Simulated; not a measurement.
**Geometry relaxation of Ta5Ru (part 1 of 2)**

- system: Ta5Ru (6 atoms in the cell)
- method: DFT PBE, scalar-relativistic, plane waves, PAW, no spin polarisation

The structure was made by a generator, so it may or may not be a known phase.

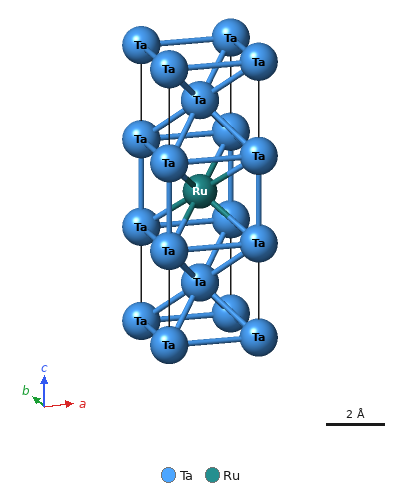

Figure 1. The starting structure (ball-and-stick view of the cell of the calculation, seen slightly off an axis).

Input file
```yaml
crystal:
  lattice:
    - [3.2497432095, 0.0, 0.0]
    - [0.0, 3.2497432095, 0.0]
    - [0.0, 0.0, 9.9302370344]
  atoms:
    - { symbol: Ta, position: [0.0, 0.0, 0.6587396071] }
    - { symbol: Ta, position: [0.5, 0.5, 0.8305095043] }
    - { symbol: Ta, position: [0.0, 0.0, 0.0] }
    - { symbol: Ta, position: [0.5, 0.5, 0.1694904957] }
    - { symbol: Ta, position: [0.0, 0.0, 0.3412603929] }
    - { symbol: Ru, position: [0.5, 0.5, 0.5] }
basis:
  ecutwfc: 420
kpoints:
  mp_grid: { grid: [12, 12, 4] }
hamiltonian:
  xc: pbe
scf:
  occupations: { method: gaussian, width: 0.1 }
output:
  forces: true
  stress: true
  eigenvalues: true
  write_density: true
  write_potential: true
  elf: true
  volumetric_format: npy
relax:
  adjacent_minimum: "off"
  f_tol: 0.01
  max_steps: 80
  cell: { stress_tol: 0.05 }
```

Run on 1 thread of Intel Xeon @ 2.50GHz (Skylake/Cascade Lake), 128 GiB of memory available, shared host.

Run as:
```bash
dft run input.yaml --threads 1 --pin off --max-ram 2560MiB --backend cpu --events-out ev --progress --plain --runs-dir out
```

Output
```
Engine: dft, x86_64-unknown-linux-gnu
Pseudopotentials: kind: paw
Pseudopotential: Ta, paw, valence charge 13, recommended cutoff 420 eV (normal), Ta.paw
Pseudopotential: Ru, paw, valence charge 16, recommended cutoff 420 eV (normal), Ru.paw
Functional definition: PBE
  parameter kappa = 0.804
  parameter beta = 0.06672455060314922
  exchange = pbe_x(kappa = kappa, mu = beta*pi^2/3)
  correlation = pbe_c(beta = beta)
Crystal: 6 atoms, lattice volume = 104.872 Å³
Basis set: ecut = 420 eV, 2089 PW (Γ), exchange–correlation on 48×48×144 points (8 copies of the dense FFT grid, shifted against one another)
Bands: 49, of which v1, the nominal top of the filled ones, is band 41 counted from 1 (40 counted from 0)
Symmetry: 16 space group operations
Space group: P4/mmm (ITA 123), of the structure as read, at distance tolerance 4.7e-5 Å
k-points: 84 of 576
Non-local potential: Ta, projectors of the file, l = 0: 3, l = 1: 2, l = 2: 2, l = 3: 1
Non-local potential: Ru, projectors of the file, l = 0: 3, l = 1: 2, l = 2: 2, l = 3: 1
PAW form: soft (Blöchl's): semilocal exchange-correlation on the pseudo side does not see the compensation charge
PAW one-centre angular grid: Ta, 590 points (default); XC on 64 Gauss nodes
PAW one-centre angular grid: Ru, 590 points (default); XC on 64 Gauss nodes
Initial density: superposition of atomic densities (neutral atoms: chi_scale 0, normalization atom), corrected by the library's trained network
Initial wavefunctions: pseudopotential atomic-orbital guess
Functional: x = pbe(κ = 0.804, μ = 0.2195149727645171), c = pbe(β = 0.06672455060314922)
SCF iter   1: F=—  HF=-55541.125944 eV  |F-HF|=—  |Δ(HF+E_count)|=         —  Δρ=1.16e-2  dr2=1.28e0  ethr=1.77e-3  ⟨swp⟩=4.2  Hψ=13390  notcnv=0
preconditioner: auto → Kerker (q_TF=auto, 2.613 Å⁻¹)  [metal: Δε(μ)=0.010 eV  Ē_g=4.417 eV  σ=0.100 eV  W_gap=0.06  n_scr=28 (ndim 8)  ℏωp=20.8 eV  f_vac=0.000  D(μ)=5.05/eV (n_scr^D=48)]
SCF iter   2: F=—  HF=-55541.081707 eV  |F-HF|=—  |Δ(HF+E_count)|=   4.42e-2  Δρ=5.74e-3  dr2=3.93e-1  ethr=1.58e-3  ⟨swp⟩=1.0  Hψ=4788  notcnv=0  defer=2
SCF iter   3: F=—  HF=-55541.062655 eV  |F-HF|=—  |Δ(HF+E_count)|=   1.91e-2  Δρ=8.55e-4  dr2=2.96e-3  ethr=4.85e-4  ⟨swp⟩=1.8  Hψ=4185  notcnv=0  defer=5
SCF iter   4: F=—  HF=-55541.062523 eV  |F-HF|=—  |Δ(HF+E_count)|=   1.32e-4  Δρ=1.84e-4  dr2=1.31e-4  ethr=3.65e-6  ⟨swp⟩=2.0  Hψ=4939  notcnv=0  defer=5
SCF iter   5: F=—  HF=-55541.062512 eV  |F-HF|=—  |Δ(HF+E_count)|=   1.19e-5  Δρ=4.26e-5  dr2=8.09e-6  ethr=1.61e-7  ⟨swp⟩=2.0  Hψ=5076  notcnv=0  defer=5
SCF iter   6: F=—  HF=-55541.062508 eV  |F-HF|=—  |Δ(HF+E_count)|=   4.06e-6  Δρ=8.99e-6  dr2=1.63e-7  ethr=9.99e-9  ⟨swp⟩=2.1  Hψ=6173  notcnv=0  defer=139
SCF iter   7: F=-55541.062507 eV  HF=-55541.062507 eV  |F-HF|=4.22e-9  |Δ(HF+E_count)|=   2.48e-8  Δρ=1.87e-6  dr2=6.67e-9  ethr=1.23e-10  ⟨swp⟩=14.5  Hψ=27736  notcnv=0
SCF 1 converged in 7 iterations: F = -55541.062507 eV  dr2 = 6.67e-9
  greatest PAW one-centre occupation: 1.000 electrons in one spin orbital (limit 2), on the Ta atom at site 2 (counted from 0), in its partial waves of l = 0
relax step   1: F+E_penalty+E_count = -55541.06250748 eV  Δ(F+E_penalty+E_count) = +0.000e0 eV  max|allowed force component| = 4.234e-2 eV/Å  Δτ_max = 0.0000 Å  P = -0.484 GPa  Ω = 104.872 Å³  (7 SCF iters, dr2 threshold 1.00e-7 eV, accepted)
Crystal: 6 atoms, lattice volume = 103.737 Å³
Basis set: ecut = 420 eV, 2049 PW (Γ), exchange–correlation on 48×48×144 points (8 copies of the dense FFT grid, shifted against one another)
Initial density: handed on by an earlier stage of this run
Initial wavefunctions: those handed on with the density
iter 1 solved again at ethr=1.27e-4 eV; its pass at ethr=3.10e-3 eV (dr2=1.03e-1 eV) is discarded
SCF iter   1: F=—  HF=-55541.054311 eV  |F-HF|=—  |Δ(HF+E_count)|=         —  Δρ=5.21e-3  dr2=9.15e-2  ethr=1.27e-4  ⟨swp⟩=1.1  Hψ=19191  notcnv=0
preconditioner: auto → Kerker (q_TF=auto, 2.618 Å⁻¹)  [metal: Δε(μ)=0.003 eV  Ē_g=4.450 eV  σ=0.100 eV  W_gap=0.02  n_scr=28 (ndim 8)  ℏωp=20.9 eV  f_vac=0.000  D(μ)=4.31/eV (n_scr^D=36)]
SCF iter   2: F=—  HF=-55541.050069 eV  |F-HF|=—  |Δ(HF+E_count)|=   4.24e-3  Δρ=2.51e-3  dr2=2.79e-2  ethr=1.13e-4  ⟨swp⟩=1.0  Hψ=4116  notcnv=0
SCF iter   3: F=—  HF=-55541.048218 eV  |F-HF|=—  |Δ(HF+E_count)|=   1.85e-3  Δρ=4.39e-4  dr2=1.01e-3  ethr=3.44e-5  ⟨swp⟩=1.0  Hψ=4118  notcnv=0
SCF iter   4: F=—  HF=-55541.048096 eV  |F-HF|=—  |Δ(HF+E_count)|=   1.21e-4  Δρ=1.10e-4  dr2=5.49e-5  ethr=1.24e-6  ⟨swp⟩=2.0  Hψ=6150  notcnv=0
SCF iter   5: F=—  HF=-55541.048088 eV  |F-HF|=—  |Δ(HF+E_count)|=   7.71e-6  Δρ=4.54e-5  dr2=2.91e-6  ethr=6.78e-8  ⟨swp⟩=1.9  Hψ=4842  notcnv=0
SCF iter   6: F=-55541.048088 eV  HF=-55541.048088 eV  |F-HF|=6.69e-8  |Δ(HF+E_count)|=   2.57e-7  Δρ=6.26e-6  dr2=8.64e-8  ethr=7.41e-10  ⟨swp⟩=11.5  Hψ=28885  notcnv=0
SCF 2 converged in 6 iterations: F = -55541.048088 eV  dr2 = 8.64e-8
relax step   2: F+E_penalty+E_count = -55541.04808811 eV  Δ(F+E_penalty+E_count) = +1.442e-2 eV  max|allowed force component| = 2.363e-1 eV/Å  Δτ_max = 0.0104 Å  P = +2.047 GPa  Ω = 103.737 Å³  energy of the carried Pulay correction = +4.256e-4 eV  (6 SCF iters, dr2 threshold 6.00e-7 eV, rejected (line search))
Crystal: 6 atoms, lattice volume = 104.641 Å³
Basis set: ecut = 420 eV, 2073 PW (Γ), exchange–correlation on 48×48×144 points (8 copies of the dense FFT grid, shifted against one another)
iter 1 solved again at ethr=8.19e-5 eV; its pass at ethr=3.10e-3 eV (dr2=6.63e-2 eV) is discarded
SCF iter   1: F=—  HF=-55541.069159 eV  |F-HF|=—  |Δ(HF+E_count)|=         —  Δρ=4.30e-3  dr2=7.10e-2  ethr=8.19e-5  ⟨swp⟩=1.1  Hψ=18873  notcnv=0
preconditioner: auto → Kerker (q_TF=auto, 2.614 Å⁻¹)  [metal: Δε(μ)=0.006 eV  Ē_g=4.426 eV  σ=0.100 eV  W_gap=0.04  n_scr=28 (ndim 8)  ℏωp=20.9 eV  f_vac=0.000  D(μ)=4.91/eV (n_scr^D=48)]
SCF iter   2: F=—  HF=-55541.066217 eV  |F-HF|=—  |Δ(HF+E_count)|=   2.94e-3  Δρ=2.04e-3  dr2=2.17e-2  ethr=8.19e-5  ⟨swp⟩=1.0  Hψ=4116  notcnv=0
SCF iter   3: F=—  HF=-55541.064905 eV  |F-HF|=—  |Δ(HF+E_count)|=   1.31e-3  Δρ=3.72e-4  dr2=9.27e-4  ethr=2.68e-5  ⟨swp⟩=1.0  Hψ=4116  notcnv=0
SCF iter   4: F=—  HF=-55541.064809 eV  |F-HF|=—  |Δ(HF+E_count)|=   9.54e-5  Δρ=8.68e-5  dr2=2.75e-5  ethr=1.14e-6  ⟨swp⟩=2.0  Hψ=4871  notcnv=0
SCF iter   5: F=—  HF=-55541.064806 eV  |F-HF|=—  |Δ(HF+E_count)|=   3.10e-6  Δρ=3.73e-5  dr2=2.11e-6  ethr=3.39e-8  ⟨swp⟩=2.0  Hψ=5136  notcnv=0
SCF iter   6: F=—  HF=-55541.064806 eV  |F-HF|=—  |Δ(HF+E_count)|=   1.62e-7  Δρ=5.38e-6  dr2=5.50e-8  ethr=2.61e-9  ⟨swp⟩=2.0  Hψ=5183  notcnv=0
SCF iter   7: F=—  HF=-55541.064806 eV  |F-HF|=—  |Δ(HF+E_count)|=   6.34e-9  Δρ=1.08e-6  dr2=2.40e-9  ethr=6.79e-11  ⟨swp⟩=2.0  Hψ=6337  notcnv=0
SCF iter   8: F=-55541.064806 eV  HF=-55541.064806 eV  |F-HF|=3.64e-11  |Δ(HF+E_count)|=  2.84e-10  Δρ=1.91e-7  dr2=4.77e-11  ethr=1.00e-12  ⟨swp⟩=6.2  Hψ=22867  notcnv=0
the search or the solves at the SCF's close seem to have found levels that the self-consistency loop had missed (the run counts 1). By its estimate they hold under 1e-12 electrons; where the run keeps them, the occupations were computed again with them
SCF 3 converged in 8 iterations: F = -55541.064806 eV  dr2 = 4.77e-11
relax step   3: F+E_penalty+E_count = -55541.06480644 eV  Δ(F+E_penalty+E_count) = -2.299e-3 eV  max|allowed force component| = 5.161e-3 eV/Å  Δτ_max = 0.0032 Å  P = +0.032 GPa  Ω = 104.641 Å³  energy of the carried Pulay correction = +8.601e-5 eV  (8 SCF iters, accepted)
Crystal: 6 atoms, lattice volume = 104.651 Å³
iter 1 solved again at ethr=2.51e-7 eV; its pass at ethr=3.10e-3 eV (dr2=2.03e-4 eV) is discarded
SCF iter   1: F=—  HF=-55541.064837 eV  |F-HF|=—  |Δ(HF+E_count)|=         —  Δρ=1.50e-4  dr2=2.02e-4  ethr=2.51e-7  ⟨swp⟩=3.0  Hψ=17781  notcnv=0
preconditioner: auto → Kerker (q_TF=auto, 2.614 Å⁻¹)  [metal: Δε(μ)=0.012 eV  Ē_g=4.420 eV  σ=0.100 eV  W_gap=0.07  n_scr=28 (ndim 8)  ℏωp=20.9 eV  f_vac=0.000  D(μ)=4.85/eV (n_scr^D=48)]
SCF iter   2: F=—  HF=-55541.064837 eV  |F-HF|=—  |Δ(HF+E_count)|=   1.02e-7  Δρ=7.91e-5  dr2=6.71e-5  ethr=2.49e-7  ⟨swp⟩=1.0  Hψ=4116  notcnv=0
SCF iter   3: F=—  HF=-55541.064829 eV  |F-HF|=—  |Δ(HF+E_count)|=   7.76e-6  Δρ=1.39e-5  dr2=1.31e-6  ethr=8.29e-8  ⟨swp⟩=1.1  Hψ=4122  notcnv=0
SCF iter   4: F=—  HF=-55541.064825 eV  |F-HF|=—  |Δ(HF+E_count)|=   4.25e-6  Δρ=3.48e-6  dr2=4.07e-8  ethr=1.62e-9  ⟨swp⟩=1.2  Hψ=4140  notcnv=0
iter 5 did not close the SCF: its close was put off for the readings that it lacked (scf_convergence_deferred on its scf_iter line)
SCF iter   5: F=-55541.064825 eV  HF=-55541.064825 eV  |F-HF|=2.95e-9  |Δ(HF+E_count)|=   6.12e-9  Δρ=1.07e-6  dr2=3.42e-9  ethr=5.03e-11  ⟨swp⟩=2.0  Hψ=7108  notcnv=0
SCF iter   6: F=-55541.064825 eV  HF=-55541.064825 eV  |F-HF|=5.82e-11  |Δ(HF+E_count)|=  3.57e-10  Δρ=1.81e-7  dr2=7.24e-11  ethr=4.22e-12  ⟨swp⟩=5.7  Hψ=21437  notcnv=0
SCF 4 converged in 6 iterations: F = -55541.064825 eV  dr2 = 7.24e-11
relax step   4: F+E_penalty+E_count = -55541.06482462 eV  Δ(F+E_penalty+E_count) = -1.818e-5 eV  max|allowed force component| = 2.478e-3 eV/Å  Δτ_max = 0.0004 Å  P = +0.017 GPa  Ω = 104.651 Å³  energy of the carried Pulay correction = +8.219e-5 eV  (6 SCF iters, dr2 threshold 2.47e-8 eV, accepted)
Initial wavefunctions: pseudopotential atomic-orbital guess (no wavefunctions were taken with the density)
iter 1 solved again at ethr=1.28e-7 eV; its pass at ethr=3.10e-3 eV (dr2=1.04e-4 eV) is discarded
SCF iter   1: F=—  HF=-55541.064730 eV  |F-HF|=—  |Δ(HF+E_count)|=         —  Δρ=7.15e-5  dr2=1.26e-7  ethr=1.28e-7  ⟨swp⟩=3.6  Hψ=25216  notcnv=0
preconditioner: auto → Kerker (q_TF=auto, 2.614 Å⁻¹)  [metal: Δε(μ)=0.013 eV  Ē_g=4.420 eV  σ=0.100 eV  W_gap=0.07  n_scr=28 (ndim 8)  ℏωp=20.9 eV  f_vac=0.000  D(μ)=4.85/eV (n_scr^D=48)]
SCF iter   2: F=—  HF=-55541.064735 eV  |F-HF|=—  |Δ(HF+E_count)|=   4.79e-6  Δρ=3.63e-5  dr2=3.18e-8  ethr=1.55e-10  ⟨swp⟩=2.5  Hψ=5396  notcnv=0
SCF iter   3: F=—  HF=-55541.064737 eV  |F-HF|=—  |Δ(HF+E_count)|=   2.52e-6  Δρ=8.00e-7  dr2=2.98e-10  ethr=3.93e-11  ⟨swp⟩=1.0  Hψ=4116  notcnv=0
iter 4 did not close the SCF: its close was put off for the readings that it lacked (scf_convergence_deferred on its scf_iter line)
SCF iter   4: F=-55541.064737 eV  HF=-55541.064737 eV  |F-HF|=3.64e-11  |Δ(HF+E_count)|=  7.13e-10  Δρ=2.00e-7  dr2=4.76e-11  ethr=1.00e-12  ⟨swp⟩=1.8  Hψ=4912  notcnv=0
iter 5 did not close the SCF: its close was put off for the readings that it lacked (scf_convergence_deferred on its scf_iter line)
SCF iter   5: F=-55541.064737 eV  HF=-55541.064737 eV  |F-HF|=7.28e-12  |Δ(HF+E_count)|=  4.37e-11  Δρ=3.68e-8  dr2=2.33e-12  ethr=1.00e-12  ⟨swp⟩=1.0  Hψ=4116  notcnv=0
iter 6 did not close the SCF: its close was put off for the readings that it lacked (scf_convergence_deferred on its scf_iter line)
SCF iter   6: F=-55541.064737 eV  HF=-55541.064737 eV  |F-HF|=7.28e-12  |Δ(HF+E_count)|=  2.18e-11  Δρ=1.20e-8  dr2=4.85e-13  ethr=1.00e-12  ⟨swp⟩=1.0  Hψ=4116  notcnv=0
iter 7 did not close the SCF: its close was put off for the readings that it lacked (scf_convergence_deferred on its scf_iter line)
SCF iter   7: F=-55541.064737 eV  HF=-55541.064737 eV  |F-HF|=7.28e-12  |Δ(HF+E_count)|=    0.00e0  Δρ=3.18e-9  dr2=4.89e-14  ethr=1.00e-12  ⟨swp⟩=1.0  Hψ=4116  notcnv=0
SCF iter   8: F=-55541.064737 eV  HF=-55541.064737 eV  |F-HF|=0.00e0  |Δ(HF+E_count)|=  7.28e-12  Δρ=1.41e-9  dr2=4.62e-15  ethr=1.00e-12  ⟨swp⟩=3.2  Hψ=13497  notcnv=0
SCF 5 converged in 8 iterations: F = -55541.064737 eV  dr2 = 4.62e-15
relax step   5: F+E_penalty+E_count = -55541.06473725 eV  Δ(F+E_penalty+E_count) = +8.737e-5 eV  max|allowed force component| = 2.479e-3 eV/Å  Δτ_max = 0.0000 Å  P = +0.017 GPa  Ω = 104.651 Å³  stress off target by 2.43e-2 GPa  SCF on the basis re-selected at this cell (its energy is not comparable with the rows above)  (8 SCF iters)
```

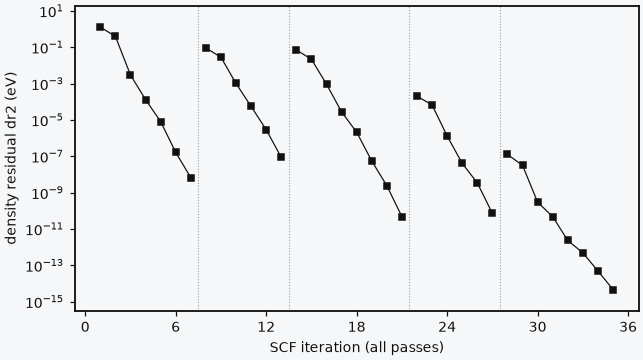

Figure 2. Convergence of the self-consistent field: density residual dr2 against the SCF iteration. The dotted lines part the SCF passes of the relaxation: geometry steps, rejected trials and re-solves on a re-selected basis. The 5 passes take 6 to 8 iterations each, 35 in all.

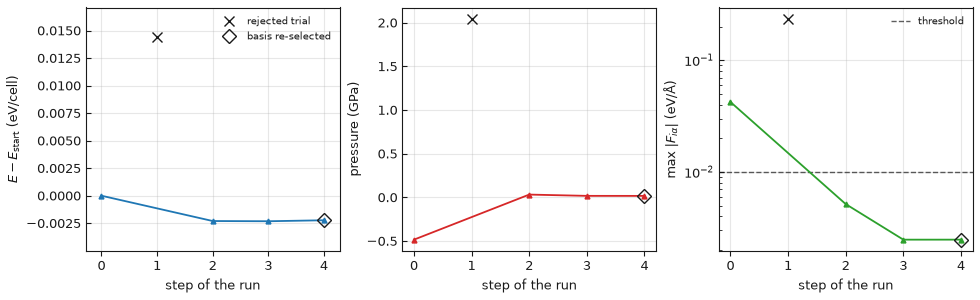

Figure 3. Progress of the relaxation, step by step (the first geometry is step 0 here and step 1 in the log). After 3 geometry steps the energy has fallen by 2.3 meV per cell of the calculation. The largest force component goes from 0.042 to 0.0025 eV/Å. The pressure goes from −0.48 to 0.02 GPa. The line search rejected the trial step at point 1 (counted from 0) and went back. No atom moves by more than 0.005 Å relative to the cell. The volume changes by −0.2 %, with a = b 3.250 → 3.240 Å (−0.3 %), c 9.930 → 9.972 Å (+0.4 %). Among the contacts that change: Ta1–Ta5 3.153 → 3.165 Å, Ta1–Ta1 3.250 → 3.240 Å. The space group stays P4/mmm (No. 123). A last SCF at the same geometry on a re-selected plane-wave basis shifts the energy by +0.1 meV per cell of the calculation. (Atoms are counted from 1 in the order of the input.)

The PBE cell relaxation behind this (6 atoms in its input) needed 2.3 min of wall time on one thread of Intel Xeon Platinum 8259CL (Skylake/Cascade Lake). The machine was shared, and the program was a development build.
